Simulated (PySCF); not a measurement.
Single-point calculation of SbP (charge +1)

- system: SbP, charge +1, multiplicity 2
- method: UHF/def2-svp, mp2 (PySCF 2.14.0)

Some settings of this run were made unusual or wrong on purpose.

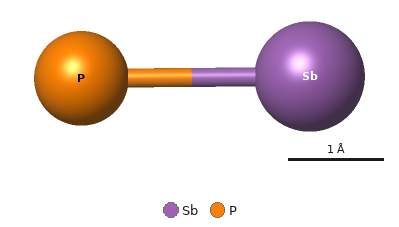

Figure 1. The input geometry (ball-and-stick view, seen at a tilt). Sticks mark near contacts.

**What the run reported**

- outcome: converged
- SCF energy: −581.564931 hartree
- ⟨S²⟩: 0.782
- hardware: 1 CPU thread, shared host
- wall time: 1.7 s

Some settings of this run were drawn to be unusual or wrong. It converged; results that depend on the unusual settings are not reference values.

**The input**
```python
from pyscf import gto, scf, mp

mol = gto.M(
    atom='Sb 0 0 0; P 0 0 2.403',
    basis='def2-svp',
    ecp={'Sb': 'def2-svp'},
    charge=1,
    spin=1,
    verbose=3,
)
mf = scf.UHF(mol)
field = 0.2  # electric field along z, atomic units
h = mf.get_hcore() + field*mol.intor('int1e_r')[2]
mf.get_hcore = lambda *args: h
e_nuc = mol.energy_nuc() - field*mol.atom_charges() @ mol.atom_coords()[:, 2]
mf.energy_nuc = lambda *args: e_nuc
mf.kernel()
mp.MP2(mf, frozen=9).kernel()
mf.dip_moment()
print('orbital energies (hartree):', [e[max(0, n-3):n+3].round(4) for e, n in zip(mf.mo_energy, mol.nelec)])
```

Command:
```bash
OMP_NUM_THREADS=1 python input.py
```

**Output**
```
WARN: HOMO -0.641067546228562 >= LUMO -0.641067546228562

converged SCF energy = -581.564930914942  <S^2> = 0.78248422  2S+1 = 2.0322246
E(UMP2) = -581.701124135156  E_corr = -0.136193220213579
E(SCS-UMP2) = -581.697378567217  E_corr = -0.132447652274321

WARN: System has nonzero charge 1; the dipole moment is origin-dependent.
Location of origin: [0. 0. 0.]

Dipole moment(X, Y, Z, Debye): -0.00000, -0.00000, 47.70453
orbital energies (hartree): [array([-0.4565, -0.362 , -0.362 , -0.001 ,  0.0275,  0.0275]), array([-0.6752, -0.3424, -0.3424, -0.1626,  0.0552,  0.0552])]
```

Hardware used: one thread of Arm Neoverse N1. The machine was shared with other jobs.
